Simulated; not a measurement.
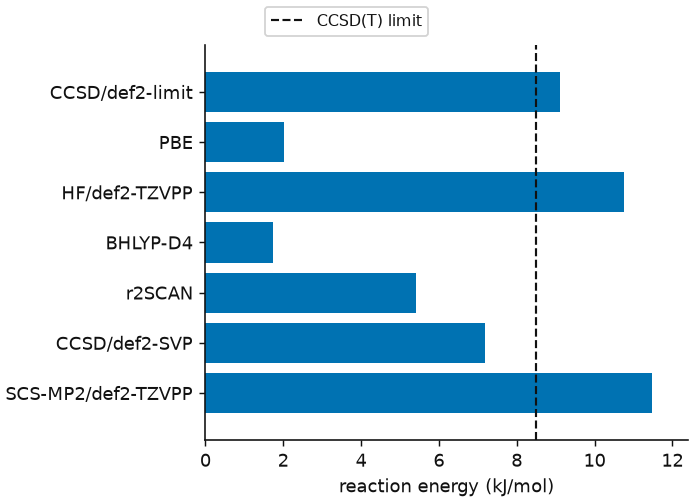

Electronic reaction energy of CH₆SeSi (C[Se][SiH3]) + C₂H₈SeSi (CC[Se][SiH3]) → CH₆Se₂Si (C[Se][Se][SiH3]) + C₂H₈Si (CC[SiH3]) (SMILES in brackets) at several levels (functionals in def2-TZVPP unless a basis is named), isolated molecules at PBE0-D4 triple-zeta geometries, minima by their frequencies, no zero-point or thermal terms. The line is frozen-core CCSD(T) at the basis limit (MP2 extrapolated from triple and quadruple zeta, plus CCSD(T) less MP2 in a smaller set). No dispersion term is added to PBE and r2SCAN. The distance of CCSD/def2-SVP and SCS-MP2/def2-TZVPP to the limit includes basis error.

What do zero-point energy and temperature add?

Answer. Zero-point change −1.5 kJ/mol; at 298.15 K and 1 bar the CCSD(T) limit plus thermal terms gives an enthalpy of reaction of 6.9 and a free energy of 10.3 kJ/mol (harmonic PBE0-D4 modes, ideal gas).

Give the values.

Answer.
| level | kJ/mol | less CCSD(T) limit |
| --- | --- | --- |
| CCSD/def2-limit | 9.1 | 0.6 |
| PBE | 2.0 | −6.5 |
| HF/def2-TZVPP | 10.8 | 2.3 |
| BHLYP-D4 | 1.7 | −6.7 |
| r2SCAN | 5.4 | −3.1 |
| CCSD/def2-SVP | 7.2 | −1.3 |
| SCS-MP2/def2-TZVPP | 11.5 | 3.0 |
| CCSD(T) limit | 8.5 | 0.0 |

Caveats: no scalar relativity up to krypton; outer-core shells are correlated without core-valence functions, which makes the correlated values less sure; one conformer of each flexible molecule.
